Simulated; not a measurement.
## Tl$_{2}$Ga$_{3}$: geometry relaxation (part 1 of 3)

System: Tl$_{2}$Ga$_{3}$ (5 atoms in the cell).
Method: DFT PBE, scalar-relativistic, plane waves, PAW, no spin polarisation.

The structure was made by a generator, so it may or may not be a known phase. Figures and captions count atoms from 1; the log counts them from 0 in places.

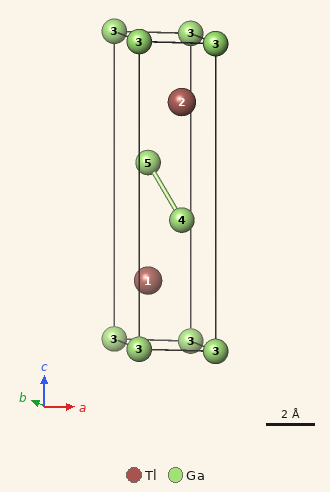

Fig. 1: The starting structure (ball-and-stick view of the cell of the calculation, seen slightly off an axis; atoms are numbered from 1 in the order of the input). An atom can appear more than once, as a periodic image.

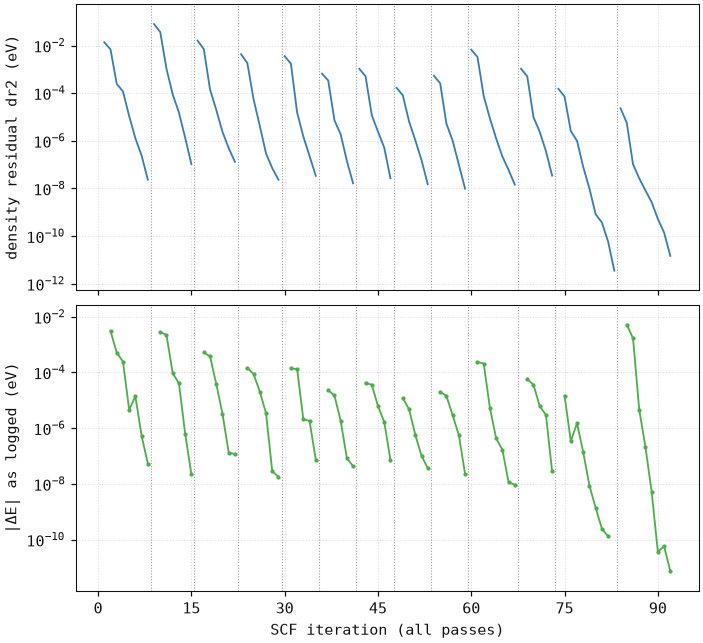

Fig. 2: Convergence of the self-consistent field: density residual dr2 and size of the energy change against the SCF iteration. The dotted lines part the SCF passes of the relaxation: geometry steps, rejected trials and re-solves on a re-selected basis. The 13 passes take 6 to 10 iterations each, 92 in all.

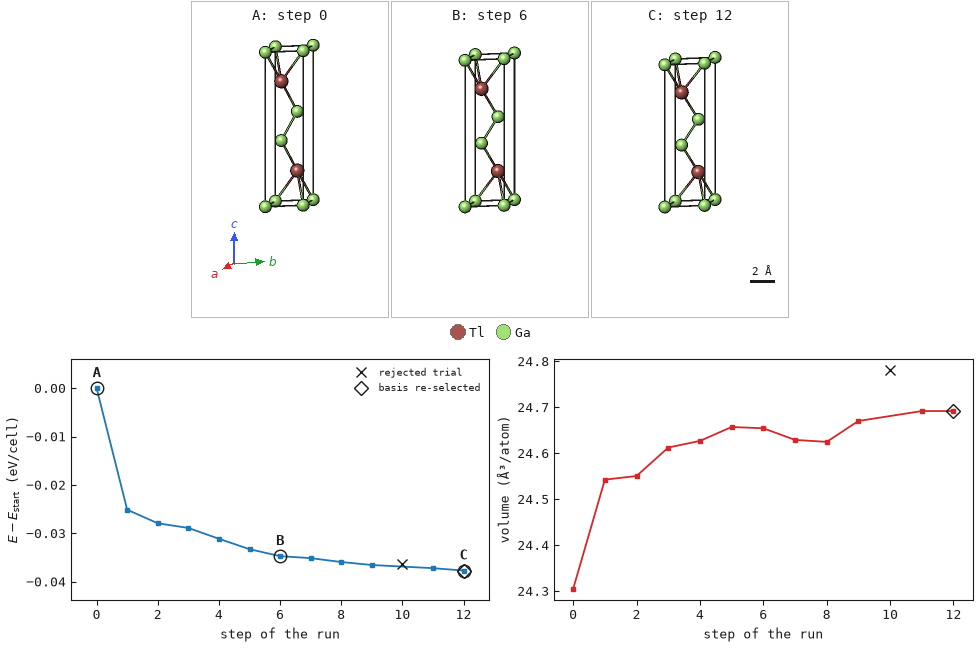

Fig. 3: Frames of the relaxation (ball-and-stick view of the cell of the calculation, seen slightly off an axis) above the curves, on which the letters mark them (the first geometry is step 0 here and step 1 in the log).

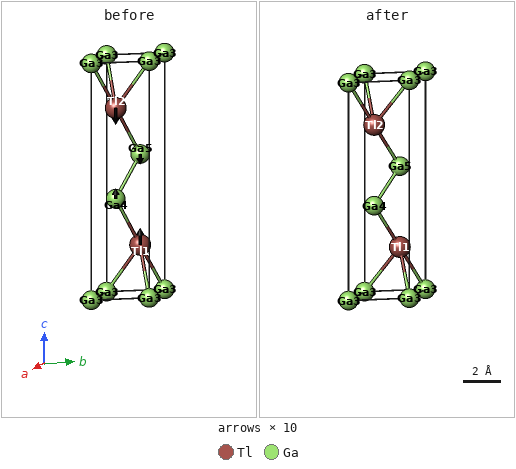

Fig. 4: Before (left) and after (right) the relaxation, at one scale (ball-and-stick view of the cell of the calculation, seen slightly off an axis). The black arrows give the displacements (without the part carried along by the change of the cell), magnified 10 times. The largest moves relative to the cell, 0.095 Å, are those of Tl1 and Tl2. By element the largest moves are Tl 0.095 Å, Ga 0.059 Å. Cell: a = b 3.277 → 3.443 Å (+5.1 %), c 13.067 → 12.028 Å (−8.0 %). Volume +1.6 %. Among the contacts that change: Tl1–Tl1 3.277 → 3.443 Å, Ga4–Ga5 2.955 → 2.800 Å, Tl1–Ga4 3.332 → 3.185 Å, Tl1–Ga3 3.260 → 3.225 Å. Among the angles that change: Tl1–Ga4–Ga5 105.6° → 96.2°, Ga5–Ga4–Ga5 67.3° → 75.9°, Tl1–Ga4–Tl1 58.9° → 65.4°. The space group stays P-3m1 (No. 164). The energy falls by 37.2 meV per cell of the calculation in 11 geometry steps. Largest force component: 0.14 eV/Å at the start, 0.0055 eV/Å at the end. The pressure goes from 0.29 to 0.01 GPa. The line search rejected the trial step at point 10 (counted from 0) and went back. A last SCF at the same geometry on a re-selected plane-wave basis shifts the energy by −0.5 meV per cell of the calculation. (Atoms are counted from 1 in the order of the input.)

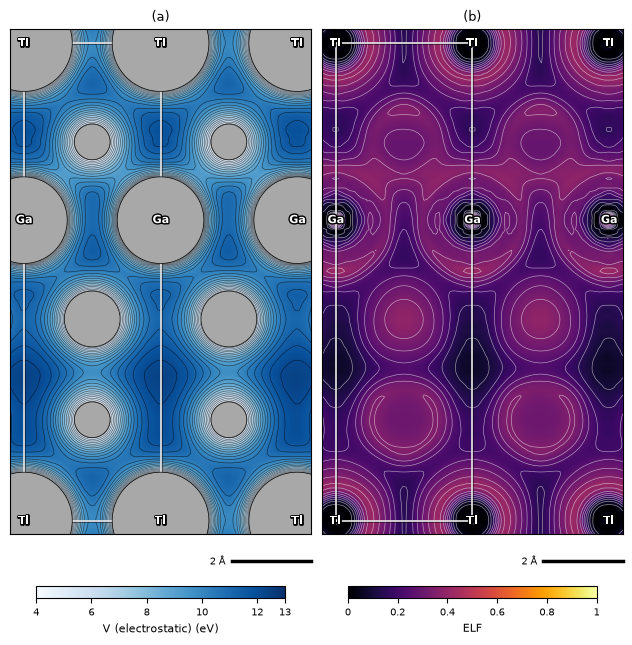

Fig. 5: (a) electrostatic potential (local pseudopotential plus Hartree) felt by an electron; (b) ELF on the (010) plane of the conventional cell. Grey discs, where drawn, cover atomic cores. Tl–Tl (3.44 Å): the ELF is about 0.15 at the midpoint; no shared electron pair. The strong features right at Ga lie inside the PAW spheres (semicore, d or f shells) and say nothing about bonding. Outside the cores the potential energy rises away from the atoms and is highest about 2.2 Å from the nearest atoms; outside the discs it spans about 8 eV, and its zero is arbitrary. The fields are those of the smooth PAW valence density.

The input and output of the run follow.

## Input file
```yaml
crystal:
  lattice:
    - [3.277008384, 0.0, 0.0]
    - [-1.638504192, 2.8379725089, 0.0]
    - [0.0, 0.0, 13.0671515156]
  atoms:
    - { symbol: Tl, position: [0.3333333333, 0.6666666667, 0.2032041358] }
    - { symbol: Tl, position: [0.6666666667, 0.3333333333, 0.7967958642] }
    - { symbol: Ga, position: [0.0, 0.0, 0.0] }
    - { symbol: Ga, position: [0.6666666667, 0.3333333333, 0.413142191] }
    - { symbol: Ga, position: [0.3333333333, 0.6666666667, 0.586857809] }
basis:
  ecutwfc: 420
kpoints:
  mp_grid: { grid: [12, 12, 4] }
hamiltonian:
  xc: pbe
scf:
  occupations: { method: gaussian, width: 0.1 }
output:
  forces: true
  stress: true
  eigenvalues: true
  write_density: true
  write_potential: true
  elf: true
  volumetric_format: npy
relax:
  adjacent_minimum: "off"
  f_tol: 0.01
  max_steps: 80
  cell: { stress_tol: 0.05 }
```

Run as:
```bash
dft run input.yaml --threads 1 --pin off --max-ram 2560MiB --backend cpu --events-out ev --progress --plain --runs-dir out
```

## What the program printed
```
Engine: dft, aarch64-unknown-linux-gnu
Pseudopotentials: kind: paw
Pseudopotential: Tl, paw, valence charge 13, recommended cutoff 420 eV (normal), Tl.paw
Pseudopotential: Ga, paw, valence charge 13, recommended cutoff 420 eV (normal), Ga.paw
Functional definition: PBE
  parameter kappa = 0.804
  parameter beta = 0.06672455060314922
  exchange = pbe_x(kappa = kappa, mu = beta*pi^2/3)
  correlation = pbe_c(beta = beta)
Crystal: 5 atoms, lattice volume = 121.525 Å³
Basis set: ecut = 420 eV, 2419 PW (Γ), exchange–correlation on 48×48×180 points (8 copies of the dense FFT grid, shifted against one another)
Bands: 39, of which v1, the nominal top of the filled ones, is band 33 counted from 1 (32 counted from 0)
Symmetry: 12 space group operations
Space group: P-3m1 (ITA 164), of the structure as read, at distance tolerance 5.0e-5 Å
k-points: 69 of 576
Non-local potential: Tl, projectors of the file, l = 0: 2, l = 1: 2, l = 2: 2, l = 3: 1
Non-local potential: Ga, projectors of the file, l = 0: 2, l = 1: 2, l = 2: 3, l = 3: 1
PAW form: soft (Blöchl's): semilocal exchange-correlation on the pseudo side does not see the compensation charge
PAW one-centre angular grid: Tl, 590 points (default); XC on 64 Gauss nodes
PAW one-centre angular grid: Ga, 590 points (default); XC on 64 Gauss nodes
Initial density: superposition of atomic densities (neutral atoms: chi_scale 0, normalization atom), corrected by the library's trained network
Initial wavefunctions: pseudopotential atomic-orbital guess
Functional: x = pbe(κ = 0.804, μ = 0.2195149727645171), c = pbe(β = 0.06672455060314922)
SCF iter   1: F=—  HF=-34236.752709 eV  |F-HF|=—  |Δ(HF+E_count)|=         —  Δρ=1.73e-3  dr2=1.37e-2  ethr=1.77e-3  ⟨swp⟩=6.5  Hψ=10615  notcnv=0
preconditioner: auto → Kerker (q_TF=auto, 2.458 Å⁻¹)  [metal: Δε(μ)=0.007 eV  Ē_g=14.235 eV  σ=0.100 eV  W_gap=0.04  n_scr=40 (ndim 8)  ℏωp=27.2 eV  f_vac=0.000  D(μ)=1.95/eV (n_scr^D=6)]
SCF iter   2: F=—  HF=-34236.749638 eV  |F-HF|=—  |Δ(HF+E_count)|=   3.07e-3  Δρ=9.83e-4  dr2=6.86e-3  ethr=2.12e-5  ⟨swp⟩=1.1  Hψ=3266  notcnv=0
SCF iter   3: F=—  HF=-34236.749121 eV  |F-HF|=—  |Δ(HF+E_count)|=   5.17e-4  Δρ=4.58e-4  dr2=2.47e-4  ethr=1.06e-5  ⟨swp⟩=2.3  Hψ=4838  notcnv=0
SCF iter   4: F=—  HF=-34236.748876 eV  |F-HF|=—  |Δ(HF+E_count)|=   2.45e-4  Δρ=1.27e-4  dr2=1.18e-4  ethr=3.81e-7  ⟨swp⟩=2.0  Hψ=4692  notcnv=0
SCF iter   5: F=—  HF=-34236.748871 eV  |F-HF|=—  |Δ(HF+E_count)|=   4.61e-6  Δρ=6.71e-5  dr2=1.09e-5  ethr=1.82e-7  ⟨swp⟩=1.4  Hψ=2626  notcnv=0
SCF iter   6: F=—  HF=-34236.748857 eV  |F-HF|=—  |Δ(HF+E_count)|=   1.39e-5  Δρ=2.86e-5  dr2=1.27e-6  ethr=1.68e-8  ⟨swp⟩=2.0  Hψ=4829  notcnv=0
SCF iter   7: F=—  HF=-34236.748857 eV  |F-HF|=—  |Δ(HF+E_count)|=   5.31e-7  Δρ=1.33e-5  dr2=2.41e-7  ethr=1.96e-9  ⟨swp⟩=2.0  Hψ=4229  notcnv=0
SCF iter   8: F=-34236.748857 eV  HF=-34236.748857 eV  |F-HF|=1.85e-8  |Δ(HF+E_count)|=   5.38e-8  Δρ=5.14e-6  dr2=2.35e-8  ethr=1.54e-10  ⟨swp⟩=11.0  Hψ=19373  notcnv=0
SCF 1 converged in 8 iterations: F = -34236.748857 eV  dr2 = 2.35e-8
  greatest PAW one-centre occupation: 0.995 electrons in one spin orbital (limit 2), on the Ga atom at site 2 (counted from 0), in its partial waves of l = 2
relax step   1: F+E_penalty+E_count = -34236.74885677 eV  Δ(F+E_penalty+E_count) = +0.000e0 eV  max|allowed force component| = 1.389e-1 eV/Å  Δτ_max = 0.0000 Å  P = +0.285 GPa  Ω = 121.525 Å³  (8 SCF iters, dr2 threshold 1.00e-7 eV, accepted)
Crystal: 5 atoms, lattice volume = 122.713 Å³
Basis set: ecut = 420 eV, 2443 PW (Γ), exchange–correlation on 48×48×180 points (8 copies of the dense FFT grid, shifted against one another)
Initial density: handed on by an earlier stage of this run
Initial wavefunctions: those handed on with the density
iter 1 solved again at ethr=1.21e-4 eV; its pass at ethr=3.10e-3 eV (dr2=7.88e-2 eV) is discarded
SCF iter   1: F=—  HF=-34236.779180 eV  |F-HF|=—  |Δ(HF+E_count)|=         —  Δρ=2.43e-3  dr2=7.94e-2  ethr=1.21e-4  ⟨swp⟩=1.0  Hψ=13259  notcnv=0
preconditioner: auto → Kerker (q_TF=auto, 2.454 Å⁻¹)  [metal: Δε(μ)=0.019 eV  Ē_g=14.200 eV  σ=0.100 eV  W_gap=0.11  n_scr=40 (ndim 8)  ℏωp=27.0 eV  f_vac=0.000  D(μ)=2.16/eV (n_scr^D=6)]
SCF iter   2: F=—  HF=-34236.776319 eV  |F-HF|=—  |Δ(HF+E_count)|=   2.86e-3  Δρ=1.45e-3  dr2=3.62e-2  ethr=1.21e-4  ⟨swp⟩=1.0  Hψ=2691  notcnv=0
SCF iter   3: F=—  HF=-34236.774118 eV  |F-HF|=—  |Δ(HF+E_count)|=   2.20e-3  Δρ=4.64e-4  dr2=1.05e-3  ethr=5.57e-5  ⟨swp⟩=1.2  Hψ=2717  notcnv=0
SCF iter   4: F=—  HF=-34236.774024 eV  |F-HF|=—  |Δ(HF+E_count)|=   9.36e-5  Δρ=1.89e-4  dr2=8.81e-5  ethr=1.62e-6  ⟨swp⟩=2.0  Hψ=4031  notcnv=0
SCF iter   5: F=—  HF=-34236.773983 eV  |F-HF|=—  |Δ(HF+E_count)|=   4.10e-5  Δρ=7.66e-5  dr2=1.53e-5  ethr=1.36e-7  ⟨swp⟩=2.0  Hψ=4651  notcnv=0
SCF iter   6: F=—  HF=-34236.773984 eV  |F-HF|=—  |Δ(HF+E_count)|=   6.39e-7  Δρ=2.01e-5  dr2=1.35e-6  ethr=2.36e-8  ⟨swp⟩=2.1  Hψ=3575  notcnv=0
SCF iter   7: F=-34236.773983 eV  HF=-34236.773983 eV  |F-HF|=1.58e-7  |Δ(HF+E_count)|=   2.18e-8  Δρ=1.00e-5  dr2=1.05e-7  ethr=7.69e-10  ⟨swp⟩=10.1  Hψ=20449  notcnv=0
SCF 2 converged in 7 iterations: F = -34236.773983 eV  dr2 = 1.05e-7
  Residual-converged pass: ⟨swp⟩=1.0  Hψ=2969  notcnv=0  max |occ|·‖R‖ = 6.9e-9 eV (tolerance 1.0e-8 eV)  dr2=1.05e-7  dr2_onsite=1.50e-7  max |Δocc| = 3.4e-10
relax step   2: F+E_penalty+E_count = -34236.77398333 eV  Δ(F+E_penalty+E_count) = -2.513e-2 eV  max|allowed force component| = 3.858e-2 eV/Å  Δτ_max = 0.0694 Å  P = -0.000 GPa  Ω = 122.713 Å³  energy of the carried Pulay correction = -3.095e-4 eV  (7 SCF iters, dr2 threshold 5.00e-7 eV, accepted)
Crystal: 5 atoms, lattice volume = 122.752 Å³
iter 1 solved again at ethr=2.37e-5 eV; its pass at ethr=3.10e-3 eV (dr2=1.54e-2 eV) is discarded
SCF iter   1: F=—  HF=-34236.777726 eV  |F-HF|=—  |Δ(HF+E_count)|=         —  Δρ=9.69e-4  dr2=1.60e-2  ethr=2.37e-5  ⟨swp⟩=2.1  Hψ=12093  notcnv=0
preconditioner: auto → Kerker (q_TF=auto, 2.454 Å⁻¹)  [metal: Δε(μ)=0.040 eV  Ē_g=14.180 eV  σ=0.100 eV  W_gap=0.22  n_scr=40 (ndim 8)  ℏωp=27.0 eV  f_vac=0.000  D(μ)=2.25/eV (n_scr^D=6)]
SCF iter   2: F=—  HF=-34236.777204 eV  |F-HF|=—  |Δ(HF+E_count)|=   5.21e-4  Δρ=5.87e-4  dr2=7.05e-3  ethr=2.37e-5  ⟨swp⟩=1.0  Hψ=2691  notcnv=0
SCF iter   3: F=—  HF=-34236.776826 eV  |F-HF|=—  |Δ(HF+E_count)|=   3.78e-4  Δρ=2.28e-4  dr2=1.43e-4  ethr=1.08e-5  ⟨swp⟩=1.2  Hψ=2715  notcnv=0
SCF iter   4: F=—  HF=-34236.776787 eV  |F-HF|=—  |Δ(HF+E_count)|=   3.87e-5  Δρ=8.86e-5  dr2=1.99e-5  ethr=2.20e-7  ⟨swp⟩=2.0  Hψ=3884  notcnv=0
SCF iter   5: F=—  HF=-34236.776784 eV  |F-HF|=—  |Δ(HF+E_count)|=   3.28e-6  Δρ=2.93e-5  dr2=2.39e-6  ethr=3.06e-8  ⟨swp⟩=2.0  Hψ=3704  notcnv=0
SCF iter   6: F=—  HF=-34236.776784 eV  |F-HF|=—  |Δ(HF+E_count)|=   1.33e-7  Δρ=1.75e-5  dr2=4.94e-7  ethr=3.68e-9  ⟨swp⟩=2.0  Hψ=4340  notcnv=0
SCF iter   7: F=-34236.776784 eV  HF=-34236.776784 eV  |F-HF|=1.67e-7  |Δ(HF+E_count)|=   1.18e-7  Δρ=6.94e-6  dr2=1.31e-7  ethr=2.99e-10  ⟨swp⟩=9.9  Hψ=20627  notcnv=0
SCF 3 converged in 7 iterations: F = -34236.776784 eV  dr2 = 1.31e-7
relax step   3: F+E_penalty+E_count = -34236.77678381 eV  Δ(F+E_penalty+E_count) = -2.800e-3 eV  max|allowed force component| = 5.496e-3 eV/Å  Δτ_max = 0.0249 Å  P = +0.036 GPa  Ω = 122.752 Å³  energy of the carried Pulay correction = -3.198e-4 eV  (7 SCF iters, dr2 threshold 1.94e-7 eV, accepted)
Crystal: 5 atoms, lattice volume = 123.062 Å³
iter 1 solved again at ethr=6.53e-6 eV; its pass at ethr=3.10e-3 eV (dr2=4.25e-3 eV) is discarded
SCF iter   1: F=—  HF=-34236.778003 eV  |F-HF|=—  |Δ(HF+E_count)|=         —  Δρ=4.38e-4  dr2=4.28e-3  ethr=6.53e-6  ⟨swp⟩=2.1  Hψ=14086  notcnv=0
preconditioner: auto → Kerker (q_TF=auto, 2.453 Å⁻¹)  [metal: Δε(μ)=0.026 eV  Ē_g=14.168 eV  σ=0.100 eV  W_gap=0.14  n_scr=40 (ndim 8)  ℏωp=27.0 eV  f_vac=0.000  D(μ)=2.35/eV (n_scr^D=6)]
SCF iter   2: F=—  HF=-34236.777857 eV  |F-HF|=—  |Δ(HF+E_count)|=   1.46e-4  Δρ=2.76e-4  dr2=1.82e-3  ethr=6.53e-6  ⟨swp⟩=1.0  Hψ=2691  notcnv=0
SCF iter   3: F=—  HF=-34236.777769 eV  |F-HF|=—  |Δ(HF+E_count)|=   8.78e-5  Δρ=1.64e-4  dr2=5.51e-5  ethr=2.80e-6  ⟨swp⟩=1.1  Hψ=2705  notcnv=0
SCF iter   4: F=—  HF=-34236.777749 eV  |F-HF|=—  |Δ(HF+E_count)|=   2.06e-5  Δρ=4.56e-5  dr2=4.27e-6  ethr=8.48e-8  ⟨swp⟩=2.0  Hψ=4363  notcnv=0
SCF iter   5: F=—  HF=-34236.777752 eV  |F-HF|=—  |Δ(HF+E_count)|=   3.45e-6  Δρ=1.27e-5  dr2=2.94e-7  ethr=6.56e-9  ⟨swp⟩=2.6  Hψ=4916  notcnv=0
SCF iter   6: F=—  HF=-34236.777752 eV  |F-HF|=—  |Δ(HF+E_count)|=   2.85e-8  Δρ=6.66e-6  dr2=7.15e-8  ethr=8.25e-11  ⟨swp⟩=9.4  Hψ=19723  notcnv=0
SCF iter   7: F=-34236.777752 eV  HF=-34236.777752 eV  |F-HF|=3.77e-8  |Δ(HF+E_count)|=   1.81e-8  Δρ=3.53e-6  dr2=2.33e-8  ethr=8.25e-11  ⟨swp⟩=8.7  Hψ=18497  notcnv=0
SCF 4 converged in 7 iterations: F = -34236.777752 eV  dr2 = 2.33e-8
relax step   4: F+E_penalty+E_count = -34236.77775197 eV  Δ(F+E_penalty+E_count) = -9.682e-4 eV  max|allowed force component| = 8.405e-3 eV/Å  Δτ_max = 0.0080 Å  P = -0.036 GPa  Ω = 123.062 Å³  energy of the carried Pulay correction = -4.000e-4 eV  (7 SCF iters, dr2 threshold 5.36e-8 eV, accepted)
Crystal: 5 atoms, lattice volume = 123.134 Å³
iter 1 solved again at ethr=5.53e-6 eV; its pass at ethr=3.10e-3 eV (dr2=3.59e-3 eV) is discarded
```

Run time: the PBE cell relaxation behind this (5 atoms in its input) needed 9.3 min on one thread of Arm Neoverse N1, with a peak memory of 0.55 GiB. The host was shared with other jobs. The program was a development build.
